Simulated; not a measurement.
# Scatterers in a Ir chain started as a strip of triangles, part 3 of 6

Wanted: T(E), conductance and thermopower of the chain with each of a few defects.

DFT PBE, plane waves, PAW; relaxation of a chain's period (the session's first sound run).

So far, conductance of the lead as this run defines it (G₀): step 3 (the perfect wire) 7.98.

### Step 4. Relaxing the junction

This step: DFT PBE, plane waves, PAW; relaxation of a junction in a chain, ends held.

System of this step: Ir chain started as a strip of triangles, one Ir replaced by Os. The cell holds 18 atoms: 17 Ir and 1 Os. Its edges and angles: a = 9.000 Å, b = 7.500 Å, c = 21.940 Å, α = 90.0°, β = 90.0°, γ = 90.0°. Regions: held atoms, 12 atoms (12 Ir); free atoms, 6 atoms (5 Ir and 1 Os). Vacuum lies along a and b. The structure's axis is c.

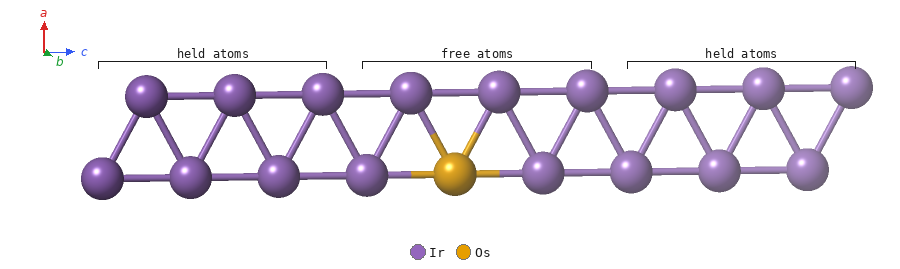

The cell of this step (iridium purple, osmium orange).

6 atoms at the defect are free to relax, while 12 stay where the perfect chain has them, so that the ends still repeat as a lead.

input.yaml reads:

```yaml
crystal:
  lattice:
    - [9.0, 0.0, 0.0]
    - [0.0, 7.5, 0.0]
    - [0.0, 0.0, 21.9395190762]
  atoms:
    - { symbol: Ir, position: [0.375548242, 0.5, 0.0], spin: 0.5 }
    - { symbol: Ir, position: [0.624451758, 0.5, 0.055555556], spin: 0.5 }
    - { symbol: Ir, position: [0.375548242, 0.5, 0.111111111], spin: 0.5 }
    - { symbol: Ir, position: [0.624451758, 0.5, 0.166666667], spin: 0.5 }
    - { symbol: Ir, position: [0.375548242, 0.5, 0.222222222], spin: 0.5 }
    - { symbol: Ir, position: [0.624451758, 0.5, 0.277777778], spin: 0.5 }
    - { symbol: Ir, position: [0.375548242, 0.5, 0.333333333], spin: 0.5 }
    - { symbol: Ir, position: [0.624451758, 0.5, 0.388888889], spin: 0.5 }
    - { symbol: Os, position: [0.375548242, 0.5, 0.444444444], spin: 1.5 }
    - { symbol: Ir, position: [0.624451758, 0.5, 0.5], spin: 0.5 }
    - { symbol: Ir, position: [0.375548242, 0.5, 0.555555556], spin: 0.5 }
    - { symbol: Ir, position: [0.624451758, 0.5, 0.611111111], spin: 0.5 }
    - { symbol: Ir, position: [0.375548242, 0.5, 0.666666667], spin: 0.5 }
    - { symbol: Ir, position: [0.624451758, 0.5, 0.722222222], spin: 0.5 }
    - { symbol: Ir, position: [0.375548242, 0.5, 0.777777778], spin: 0.5 }
    - { symbol: Ir, position: [0.624451758, 0.5, 0.833333333], spin: 0.5 }
    - { symbol: Ir, position: [0.375548242, 0.5, 0.888888889], spin: 0.5 }
    - { symbol: Ir, position: [0.624451758, 0.5, 0.944444444], spin: 0.5 }
magnetization:
  spin_polarized: true
kpoints:
  mp_grid: { grid: [1, 1, 3] }
scf:
  occupations: { method: fermi_dirac, width: 0.05 }
hamiltonian:
  xc: pbe
relax:
  constraints: [{ sites: [0, 1, 2, 3, 4, 5, 12, 13, 14, 15, 16, 17] }]
  f_tol: 0.03
  max_steps: 40
```

Run with:

```sh
$ dft run input.yaml --threads 4 --pin off --max-ram 8192MiB --backend cpu --events-out ev --progress --plain --runs-dir out
```

Numbers of over 12 decimals in the logs are rounded to 6 here.

Output:

```text
Warning: crystal.symmetry: narrowed to the stabiliser of the relax constraints — unitary ops 4 → 2; lowered at sites 5, 11 (the operations that carried what is held of a site onto what its image site leaves free; the constrained walk keeps no symmetry that its constraints do not admit)
[...]
Crystal: 18 atoms, lattice volume = 1480.918 Å³
Basis set: ecut = 420 eV, 29011 PW (Γ), exchange–correlation on 128×108×300 points (8 copies of the dense FFT grid, shifted against one another)
Bands: 189, of which v1, the nominal top of the filled ones, is band 153 counted from 1 (152 counted from 0)
Symmetry: 2 space group operations
k-points: 2 of 3 (time reversal used)
[...]
Starting moments: Σ|m| = 10 μB on 18 of 18 sites
[...]
SCF iter   1: F=—  HF=-214226.570431 eV  |F-HF|=—  |Δ(HF+E_count)|=         —  Δρ=1.31e-2 (↑1.31e-2 ↓1.24e-2)  dr2=1.59e1  dr2_m=2.77e-1  M=9.635 μB ∫|m|=9.643 μB  β_m=0.30  ethr=3.10e-3  ⟨swp⟩=7.0  Hψ=2757  notcnv=0  defer=10
[...]
SCF iter  11: F=-214230.834610 eV  HF=-214230.834612 eV  |F-HF|=2.63e-6  |Δ(HF+E_count)|=   5.64e-6  Δρ=9.27e-6 (↑8.25e-6 ↓9.27e-6)  dr2=4.01e-6  dr2_m=5.42e-7  M=12.017 μB ∫|m|=12.118 μB  ethr=3.15e-9  ⟨swp⟩=2.0  Hψ=2153  notcnv=0
SCF 1 converged in 11 iterations: F = -214230.834610 eV  dr2 = 4.01e-6
[...]
relax step   1: F+E_penalty+E_count = -214230.83460970 eV  Δ(F+E_penalty+E_count) = +0.000e0 eV  max|allowed force component| = 4.549e-1 eV/Å  Δτ_max = 0.0000 Å  (11 SCF iters, dr2 threshold 2.25e-5 eV, accepted)
[...]
SCF iter   8: F=-214230.869183 eV  HF=-214230.869186 eV  |F-HF|=2.92e-6  |Δ(HF+E_count)|=   1.88e-6  Δρ=8.78e-6 (↑6.47e-6 ↓8.78e-6)  dr2=3.77e-6  dr2_m=5.05e-7  M=11.666 μB ∫|m|=11.765 μB  ethr=3.91e-9  ⟨swp⟩=2.0  Hψ=2066  notcnv=0
SCF 2 converged in 8 iterations: F = -214230.869183 eV  dr2 = 3.77e-6
[...]
relax step   2: F+E_penalty+E_count = -214230.86918277 eV  Δ(F+E_penalty+E_count) = -3.457e-2 eV  max|allowed force component| = 1.630e-1 eV/Å  Δτ_max = 0.0803 Å  (8 SCF iters, dr2 threshold 1.29e-5 eV, accepted)
SCF iter   1: F=—  HF=-214230.921327 eV  |F-HF|=—  |Δ(HF+E_count)|=         —  Δρ=3.46e-3 (↑3.46e-3 ↓3.31e-3)  dr2=2.90e-1  dr2_m=1.01e-1  M=10.820 μB ∫|m|=10.935 μB  β_m=0.30  ethr=6.41e-4  ⟨swp⟩=5.0  Hψ=1587  notcnv=0  defer=55
[...]
SCF iter  16: F=-214230.951764 eV  HF=-214230.951764 eV  |F-HF|=2.14e-7  |Δ(HF+E_count)|=   1.13e-7  Δρ=2.21e-6 (↑1.49e-6 ↓2.21e-6)  dr2=2.57e-7  dr2_m=3.38e-8  M=9.339 μB ∫|m|=9.439 μB  ethr=2.19e-10  ⟨swp⟩=1.2  Hψ=1970  notcnv=0
SCF 3 converged in 16 iterations: F = -214230.951764 eV  dr2 = 2.57e-7
[...]
relax step   3: F+E_penalty+E_count = -214230.95176425 eV  Δ(F+E_penalty+E_count) = -8.258e-2 eV  max|allowed force component| = 8.387e-1 eV/Å  Δτ_max = 0.1626 Å  (16 SCF iters, dr2 threshold 1.66e-6 eV, accepted)
[... from here on, the SCF cycles and remarks between the steps are left out ...]
relax step   4: F+E_penalty+E_count = -214231.14045793 eV  Δ(F+E_penalty+E_count) = -1.887e-1 eV  max|allowed force component| = 7.116e-1 eV/Å  Δτ_max = 0.1949 Å  (7 SCF iters, dr2 threshold 9.03e-5 eV, accepted)
relax step   5: F+E_penalty+E_count = -214231.34067428 eV  Δ(F+E_penalty+E_count) = -2.002e-1 eV  max|allowed force component| = 9.502e-1 eV/Å  Δτ_max = 0.1952 Å  (9 SCF iters, dr2 threshold 1.00e-4 eV, accepted)
relax step   6: F+E_penalty+E_count = -214231.55423478 eV  Δ(F+E_penalty+E_count) = -2.136e-1 eV  max|allowed force component| = 6.881e-1 eV/Å  Δτ_max = 0.1951 Å  (8 SCF iters, dr2 threshold 1.00e-4 eV, accepted)
relax step   7: F+E_penalty+E_count = -214231.67620543 eV  Δ(F+E_penalty+E_count) = -1.220e-1 eV  max|allowed force component| = 8.475e-1 eV/Å  Δτ_max = 0.1944 Å  (8 SCF iters, dr2 threshold 1.00e-4 eV, accepted)
relax step   8: F+E_penalty+E_count = -214231.71802085 eV  Δ(F+E_penalty+E_count) = -4.182e-2 eV  max|allowed force component| = 2.982e-1 eV/Å  Δτ_max = 0.1114 Å  (7 SCF iters, dr2 threshold 1.00e-4 eV, accepted)
relax step   9: F+E_penalty+E_count = -214231.75761439 eV  Δ(F+E_penalty+E_count) = -3.959e-2 eV  max|allowed force component| = 2.901e-1 eV/Å  Δτ_max = 0.1819 Å  (10 SCF iters, dr2 threshold 1.10e-5 eV, accepted)
relax step  10: F+E_penalty+E_count = -214231.79279436 eV  Δ(F+E_penalty+E_count) = -3.518e-2 eV  max|allowed force component| = 5.701e-1 eV/Å  Δτ_max = 0.1970 Å  (12 SCF iters, dr2 threshold 1.04e-5 eV, accepted)
relax step  11: F+E_penalty+E_count = -214231.83131671 eV  Δ(F+E_penalty+E_count) = -3.852e-2 eV  max|allowed force component| = 1.786e-1 eV/Å  Δτ_max = 0.2000 Å  (8 SCF iters, dr2 threshold 1.00e-4 eV, accepted)
relax step  12: F+E_penalty+E_count = -214231.82216059 eV  Δ(F+E_penalty+E_count) = +9.156e-3 eV  max|allowed force component| = 2.404e-1 eV/Å  Δτ_max = 0.0926 Å  (8 SCF iters, dr2 threshold 3.13e-6 eV, rejected (line search))
relax step  13: F+E_penalty+E_count = -214231.83421733 eV  Δ(F+E_penalty+E_count) = -2.901e-3 eV  max|allowed force component| = 7.418e-2 eV/Å  Δτ_max = 0.0448 Å  (11 SCF iters, accepted)
relax step  14: F+E_penalty+E_count = -214231.83604853 eV  Δ(F+E_penalty+E_count) = -1.831e-3 eV  max|allowed force component| = 2.617e-2 eV/Å  Δτ_max = 0.0408 Å  (11 SCF iters, accepted)
relax step  15: F+E_penalty+E_count = -214231.83455296 eV  Δ(F+E_penalty+E_count) = +1.496e-3 eV  max|allowed force component| = 1.570e-1 eV/Å  Δτ_max = 0.1157 Å  (12 SCF iters, rejected (line search))
relax step  16: F+E_penalty+E_count = -214231.83657084 eV  Δ(F+E_penalty+E_count) = -5.223e-4 eV  max|allowed force component| = 4.306e-2 eV/Å  Δτ_max = 0.0512 Å  (12 SCF iters, accepted)
relax step  17: F+E_penalty+E_count = -214231.83645349 eV  Δ(F+E_penalty+E_count) = +1.173e-4 eV  max|allowed force component| = 8.468e-2 eV/Å  Δτ_max = 0.0594 Å  (11 SCF iters, rejected (line search))
SCF iter   1: F=—  HF=-214231.837192 eV  |F-HF|=—  |Δ(HF+E_count)|=         —  Δρ=5.27e-4 (↑5.27e-4 ↓4.58e-4)  dr2=4.65e-3  dr2_m=1.14e-3  M=12.866 μB ∫|m|=13.069 μB  β_m=0.65  ethr=1.79e-5  ⟨swp⟩=3.0  Hψ=1799  notcnv=0  defer=51
[...]
SCF iter  10: F=-214231.836843 eV  HF=-214231.836843 eV  |F-HF|=4.95e-8  |Δ(HF+E_count)|=   2.88e-8  Δρ=1.19e-6 (↑6.63e-7 ↓1.19e-6)  dr2=6.13e-8  dr2_m=5.62e-9  M=12.928 μB ∫|m|=13.132 μB  ethr=2.25e-11  ⟨swp⟩=2.0  Hψ=2520  notcnv=0
SCF 18 converged in 10 iterations: F = -214231.836843 eV  dr2 = 6.13e-8
relax step  18: F+E_penalty+E_count = -214231.83684263 eV  Δ(F+E_penalty+E_count) = -2.718e-4 eV  max|allowed force component| = 2.058e-2 eV/Å  Δτ_max = 0.0290 Å  (10 SCF iters, accepted)
SCF converged after 10 iterations
Magnetization: 12.9277 μB (158.9639 up, 146.0361 down)
Absolute magnetization: 13.1369 μB (∫|ρ↑−ρ↓|, with the PAW one-centre terms)
[...]
Per-site moments (μB) at R_I (Å): [(0.605115, 1.005561), (0.655356, 1.005561), (0.758409, 1.005561), (0.704207, 1.005561), (0.604807, 1.005561), (0.418741, 0.983200), (0.242914, 0.962254), (0.127384, 0.982778), (0.249553, 0.951274), (0.130475, 0.982385), (0.449131, 0.951274), (0.494844, 0.982385), (0.565986, 1.005166), (0.855662, 1.005561), (0.654318, 1.005561), (0.727515, 1.005561), (0.668978, 1.005561), (0.555922, 1.005561)]
Free energy (F): -214231.836843 eV
[...]
Internal energy: -214231.482586 eV  (E = F + TS)
E sigma→0 (E₀):  -214231.659714 eV
Entropy (-TS):   -0.354257 eV (-19.681 meV/atom)
Fermi energy:    -0.049821 eV
[...]
--- Forces (eV/Å), atoms counted from 1 ---
  atom   1  Ir    -0.16803698     0.00000000    -0.04794478
  atom   2  Ir     0.15616796     0.00000000     0.17128764
  atom   3  Ir     0.30138849     0.00000000     0.10290571
  atom   4  Ir    -0.50590328     0.00000000     0.14146707
  atom   5  Ir     0.37529230     0.00000000     0.07380025
  atom   6  Ir    -0.35740114     0.00000000     1.34601446
  atom   7  Ir     0.00424714     0.00000000    -0.00628367
  atom   8  Ir     0.00241905     0.00000000    -0.00121243
  atom   9  Os     0.01004177     0.00000000     0.02058413
  atom  10  Ir    -0.01444839     0.00000000    -0.00650230
  atom  11  Ir     0.01092245     0.00000000    -0.00280440
  atom  12  Ir    -0.00717201     0.00000000    -0.00096803
  atom  13  Ir     0.54407675     0.00000000    -0.43209081
  atom  14  Ir    -1.21650387     0.00000000    -0.38022843
  atom  15  Ir     0.90277239     0.00000000    -0.45061755
  atom  16  Ir    -0.05308389     0.00000000    -0.26673585
  atom  17  Ir     0.10319170     0.00000000     0.10246197
  atom  18  Ir    -0.08807670     0.00000000    -0.36321419
  max |Σ_I F_I| component: 1.06e-4 eV/Å
--- Relaxed structure (18 steps of the walk, 15 accepted, 0 SCFs on fresh bases) ---
  F+E_penalty+E_count = -214231.83684263 eV   max|allowed force component| = 2.058e-2 eV/Å
  atoms:
    - { symbol: Ir, position: [0.375548, 0.5, -5.555553914281406e-11] }
    - { symbol: Ir, position: [0.624451758, 0.5, 0.055556] }
    - { symbol: Ir, position: [0.375548, 0.5, 0.111111] }
    - { symbol: Ir, position: [0.624451758, 0.5, 0.166667] }
    - { symbol: Ir, position: [0.375548, 0.5, 0.222222] }
    - { symbol: Ir, position: [0.624451758, 0.5, 0.277778] }
    - { symbol: Ir, position: [0.382085, 0.5, 0.336643] }
    - { symbol: Ir, position: [0.738457, 0.5, 0.375837] }
    - { symbol: Os, position: [0.508324, 0.5, 0.429505] }
    - { symbol: Ir, position: [0.718927, 0.5, 0.498281] }
    - { symbol: Ir, position: [0.351254, 0.5, 0.512553] }
    - { symbol: Ir, position: [0.554863, 0.5, 0.583449] }
    - { symbol: Ir, position: [0.375548, 0.5, 0.666667] }
    - { symbol: Ir, position: [0.624451758, 0.5, 0.722222] }
    - { symbol: Ir, position: [0.375548, 0.5, 0.777778] }
    - { symbol: Ir, position: [0.624451758, 0.5, 0.833333] }
    - { symbol: Ir, position: [0.375548, 0.5, 0.888889] }
    - { symbol: Ir, position: [0.624451758, 0.5, 0.944444] }
```

It took 6.1 min on 4 threads of Intel Xeon 6975P-C (Granite Rapids), shared host; peak memory 4.2 GiB; 19 min of CPU time.

The steps of the relaxation:

| step | energy less that of the first step (eV) | largest force component (eV/Å) |
| --- | --- | --- |
| 1 | 0.0000 | 0.4549 |
| 2 | -0.0346 | 0.1630 |
| 3 | -0.1172 | 0.8387 |
| 4 | -0.3058 | 0.7116 |
| 5 | -0.5061 | 0.9502 |
| 6 | -0.7196 | 0.6881 |
| 7 | -0.8416 | 0.8475 |
| 8 | -0.8834 | 0.2982 |
| 9 | -0.9230 | 0.2901 |
| 10 | -0.9582 | 0.5701 |
| 11 | -0.9967 | 0.1786 |
| 12 | -0.9876 | 0.2404 |
| 13 | -0.9996 | 0.0742 |
| 14 | -1.0014 | 0.0262 |
| 15 | -0.9999 | 0.1570 |
| 16 | -1.0020 | 0.0431 |
| 17 | -1.0018 | 0.0847 |
| 18 | -1.0022 | 0.0206 |

Relaxation steps 12, 15, 17 were tried and not accepted.

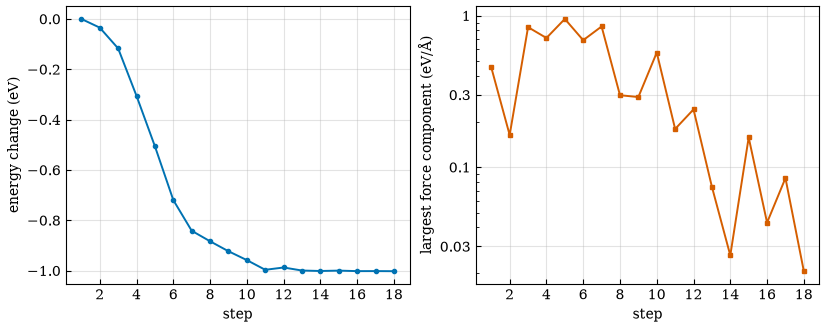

Energy and largest force along the relaxation.

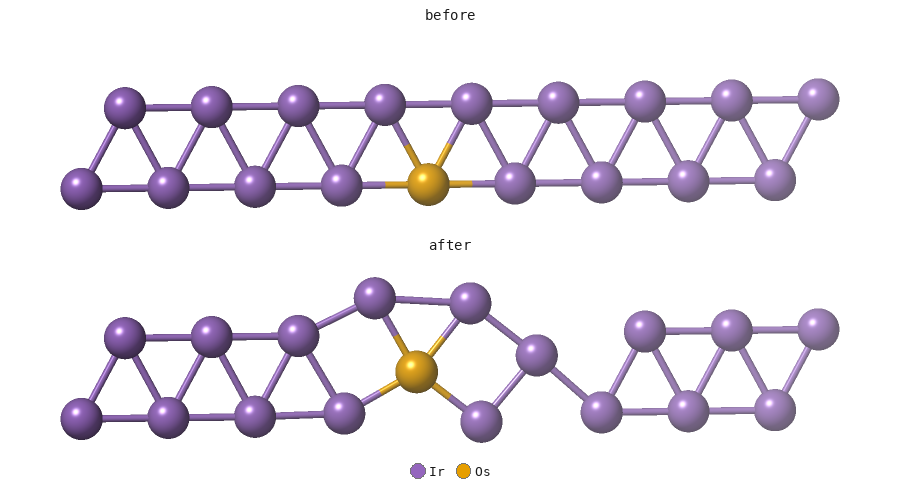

Before and after, at one scale.

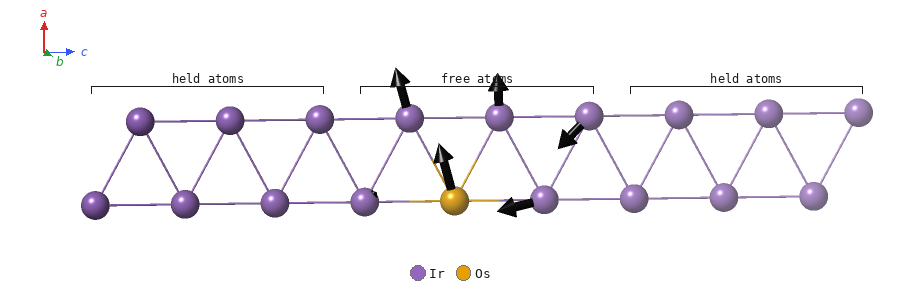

Displacements in the relaxation, scaled; the longest in the cell stands for 1.24 Å.

The atoms that moved most (Å):

| atom | dx | dy | dz | length |
| --- | --- | --- | --- | --- |
| Os9 | 1.195 | 0.000 | -0.328 | 1.239 |
| Ir8 | 1.026 | 0.000 | -0.286 | 1.065 |
| Ir11 | -0.219 | 0.000 | -0.943 | 0.968 |
| Ir12 | -0.626 | 0.000 | -0.607 | 0.872 |
| Ir10 | 0.850 | 0.000 | -0.038 | 0.851 |
| Ir7 | 0.059 | 0.000 | 0.073 | 0.093 |

Numbers from this step:

* energy at zero smearing: -214231.6597 eV
* total moment: 12.93 μB
* absolute moment: 13.14 μB

Site moment by atom:

| atom | site moment (μB) |
| --- | --- |
| Ir1 | 0.605 |
| Ir2 | 0.655 |
| Ir3 | 0.758 |
| Ir4 | 0.704 |
| Ir5 | 0.605 |
| Ir6 | 0.419 |
| Ir7 | 0.243 |
| Ir8 | 0.127 |
| Os9 | 0.250 |
| Ir10 | 0.130 |
| Ir11 | 0.449 |
| Ir12 | 0.495 |
| Ir13 | 0.566 |
| Ir14 | 0.856 |
| Ir15 | 0.654 |
| Ir16 | 0.728 |
| Ir17 | 0.669 |
| Ir18 | 0.556 |

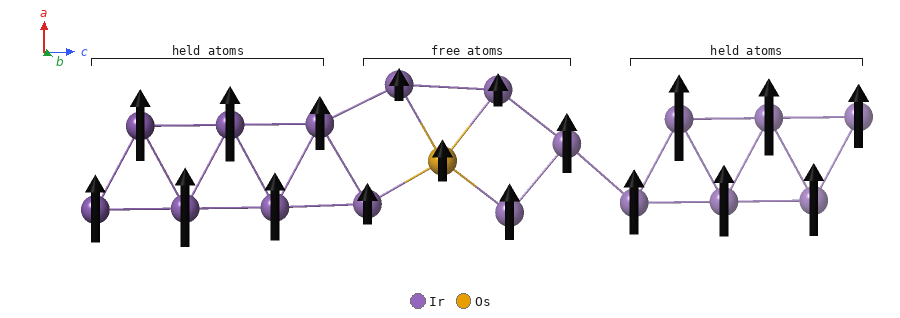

Site moment as arrows, the longest 0.856 μB. Up and down stand for the sign. Arrows give size and sign along the axis of quantisation, drawn up and down the page. Each arrow also spans its atom, so small moments look longer than they are.

The largest force component on a free atom ends at 0.021 eV/Å, under the limit of 0.03. Os ends nearest to Ir at 2.31 Å, Ir at 2.33 Å, Ir at 2.38 Å, Ir at 2.42 Å and Ir at 3.40 Å; its sphere holds +0.25 μB. 4 atoms of the wire itself, hydrogen apart, moved by over 0.45 Å, up to 1.07 Å.

[end of part 3 of 6]

[Logs are printed without paths, hosts, clocks, repeated set-up lines and the standing remarks that a program may print on its own settings, such as how far it seeks lower states.]

[Hosts, paths, dates, database ids (printed as entryN), source tags and the programs' standing remarks are cut or masked in the printed files.]
